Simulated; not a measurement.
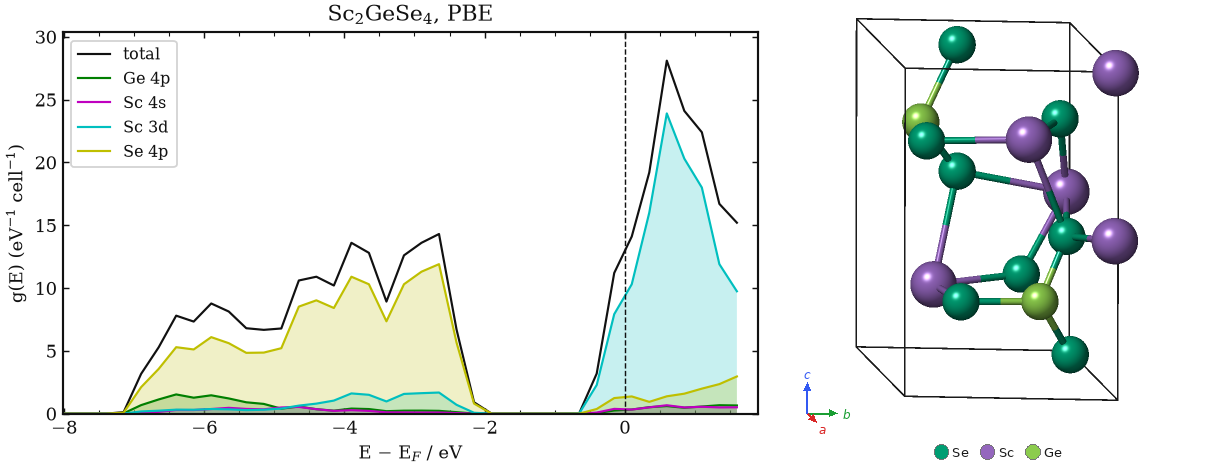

Density of states, beside the structure. Energies are counted from the Fermi level. The partial curves are projected on Löwdin-orthogonalised atomic shells.

The input:

```
crystal:
  lattice:
    - [-9.637527, 0.047538, -0.023412]
    - [0.032803, -4.993648, 3.524402]
    - [-0.015932, 4.970781, 3.491871]
  atoms:
    - { symbol: Se, position: [0.432872, 0.142147, 0.568793] }
    - { symbol: Se, position: [0.561872, 0.55899, 0.139933] }
    - { symbol: Se, position: [0.071076, 0.122916, 0.559165] }
    - { symbol: Se, position: [0.945136, 0.556534, 0.124709] }
    - { symbol: Sc, position: [0.748902, 0.356131, 0.726618] }
    - { symbol: Sc, position: [0.249121, 0.72134, 0.36861] }
    - { symbol: Se, position: [0.740031, 0.83708, 0.731001] }
    - { symbol: Se, position: [0.264732, 0.695679, 0.82102] }
    - { symbol: Ge, position: [0.737148, 0.772264, 0.325947] }
    - { symbol: Ge, position: [0.259312, 0.30927, 0.749443] }
    - { symbol: Se, position: [0.744606, 0.103455, 0.257052] }
    - { symbol: Se, position: [0.248199, 0.252264, 0.115308] }
    - { symbol: Sc, position: [0.99364, 0.007466, 0.978581] }
    - { symbol: Sc, position: [0.485634, 0.016177, 0.006014] }
kpoints:
  mp_grid: { grid: [2, 3, 3], shift: [0.0, 0.0, 0.0] }
magnetization:
  spin_polarized: false
scf:
  occupations: { method: methfessel_paxton, width: 0.027 }
  lower_state_search: "off"
  max_iter: 200
hamiltonian:
  pseudopotentials: { kind: paw }
  xc: pbe
basis:
  ecutwfc: 420
  fft_grid_basis: typed
output:
  forces: true
  stress: true
  eigenvalues: true
  populations: true
  elf: true
  write_potential: true
  volumetric_format: npy
  dos:
    e_range: [-12, 8]
    de: 0.05
    projected: { site_lists: { Ge: [Ge], Sc: [Sc], Se: [Se] } }
    method: { smearing: { sigma: 0.1, scheme: gaussian } }
checkpoint:
  read: saved_state
```

Metal or insulator, and how many states lie at the Fermi level?

Answer. It is a metal. The density of states at the Fermi level isn't well fixed here: it changes fast, and within 0.3 eV it runs from 6.4 to 18 per eV and cell.

Where is the tallest peak in the window, and which states make it?

Answer. The tallest peak in the window is at 0.6 eV; by projected weight it is Sc 3d (90 %).

Which states dominate at the Fermi level?

Answer. By projected weight, the states within 0.3 eV of the Fermi level are Sc 3d (75 %).

The structure was built from a prototype or by substitution, so it need not be a known phase. The atoms aren't at rest in this cell (largest force 6.2 eV/Å), so the relaxed material can differ.

Cost: the run behind this (14 atoms in its input) took 67 s (wall time) on 2 threads (processor not recorded). The program was a development build.
